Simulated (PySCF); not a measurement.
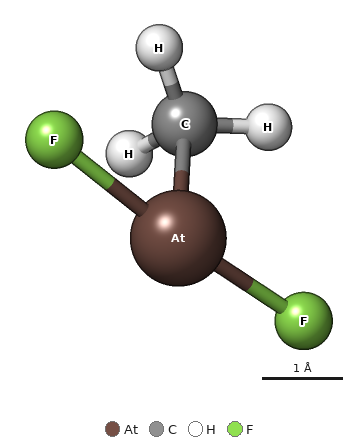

Fig. 1: The structure (ball-and-stick view, seen at a tilt).

CH₃AtF₂: single-point calculation

The run: single-point calculation of CH₃AtF₂ (At(CH3)(F)2). Method and program: RKS PBE, At def2-SVP with ECP60, C def2-SVP, H def2-SVP, F def2-SVP; non-relativistic Hamiltonian with a scalar-relativistic core potential; density fitting (PySCF 2.14.0).

It belongs to a series of runs on one base structure; here: finer grid at the relaxed geometry.

Input file:
```python
mol = gto.M(atom='''
At    -0.36349     0.00000    -0.31459
C      1.86681     0.00000    -0.64791
H      2.04008     0.00000    -1.73681
H      2.20390     0.93020    -0.15988
H      2.20390    -0.93020    -0.15988
F     -0.21293     2.12559    -0.33185
F     -0.21293    -2.12559    -0.33185''',
    basis={'At': 'def2-SVP', 'C': 'def2-SVP', 'H': 'def2-SVP', 'F': 'def2-SVP'},
    ecp={'At': 'def2-SVP'},
    charge=0, spin=0)
mf = dft.RKS(mol, xc='PBE')
mf.grids.atom_grid = (75, 302)  # f atoms: at least (60, 302), unpruned
mf = mf.density_fit()  # At def2-universal-JKFIT, C def2-universal-JKFIT, H def2-universal-JKFIT, F def2-universal-JKFIT
mf.conv_tol = 1e-09; mf.max_cycle = 55
mf.kernel(dm0)
```

The script is an equivalent of the set-up of the self-consistent field. The run itself was carried out by a driver, which started from the orbitals of the step before it where there was one and computed the further properties.

Hardware: 2 threads of Arm Neoverse V1, 24 GiB of memory available, shared host.

Command:
```bash
OMP_NUM_THREADS=2 python <driver script>
```

Output:
```
init E= -501.598926929851
  HOMO = -0.218851457713505  LUMO = -0.0965139514536393  gap/eV = 3.32897
cycle= 1 E= -501.598926990454  delta_E= -6.06e-08  |g|= 0.00041  |ddm|= 0.00104
  HOMO = -0.218845540502791  LUMO = -0.0965073360173504  gap/eV = 3.32899
cycle= 2 E= -501.59892657288  delta_E= 4.18e-07  |g|= 0.00148  |ddm|= 0.00168
  HOMO = -0.218846176463401  LUMO = -0.0965094862858733  gap/eV = 3.32895
cycle= 3 E= -501.59892702515  delta_E= -4.52e-07  |g|= 2.58e-05  |ddm|= 0.00132
  HOMO = -0.218847194078869  LUMO = -0.0965118586294635  gap/eV = 3.32891
cycle= 4 E= -501.598927025194  delta_E= -4.41e-11  |g|= 1.88e-05  |ddm|= 3.77e-05
  HOMO = -0.218847106673483  LUMO = -0.0965094859134975  gap/eV = 3.32898
Extra cycle  E= -501.598927024788  delta_E= 4.06e-10  |g|= 4.21e-05  |ddm|= 6.37e-05
converged SCF energy = -501.598927024788
```

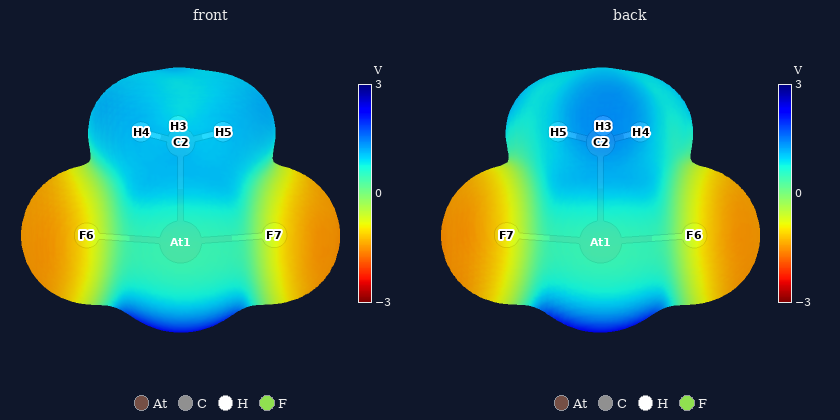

Fig. 2: The electrostatic potential painted on the density surface at 0.002 e/bohr³, seen face on and from behind; red is negative and blue positive. A positive charge is drawn to the negative regions and a negative charge to the positive ones.

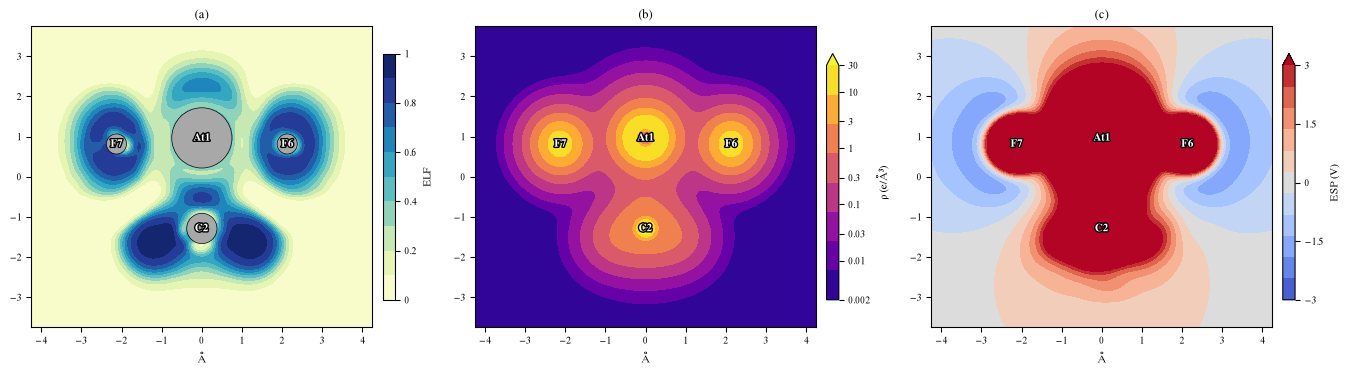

Fig. 3: (a) electron localisation function; (b) total electron density; (c) molecular electrostatic potential on the plane of atoms C2, At1 and F6. Grey discs, where drawn, cover atomic cores. The section cuts through At, C and F sites. At–F (2.13 Å): ρ is about 0.65 e/Å³ halfway; the ELF is about 0.20 at the midpoint.

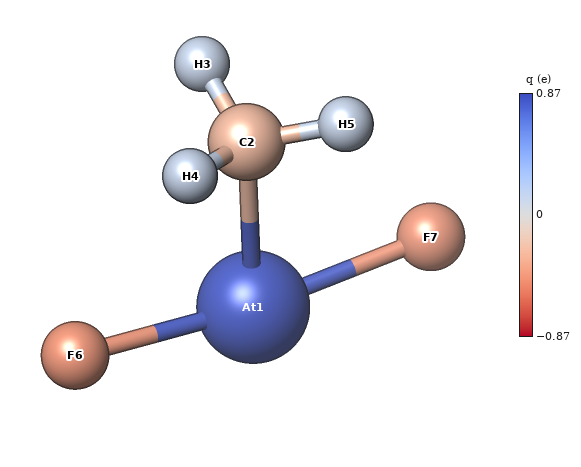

Fig. 4: Mulliken charges, as the colour of each atom (ball-and-stick view, seen at a tilt; atoms are numbered from 1 in the order of the input). By element: At +0.83, C −0.26, H +0.11 to +0.12 and F −0.45 e.

Key numbers:

```tsv
quantity	value
outcome	converged
total energy	−501.598927 hartree
HOMO	−5.96 eV
LUMO	−2.63 eV
largest force (length of the vector)	0.028 eV/Å
dipole moment	1.03 D
wall time	7.7 s (CPU time 15 s)
peak memory	0.88 GiB
```
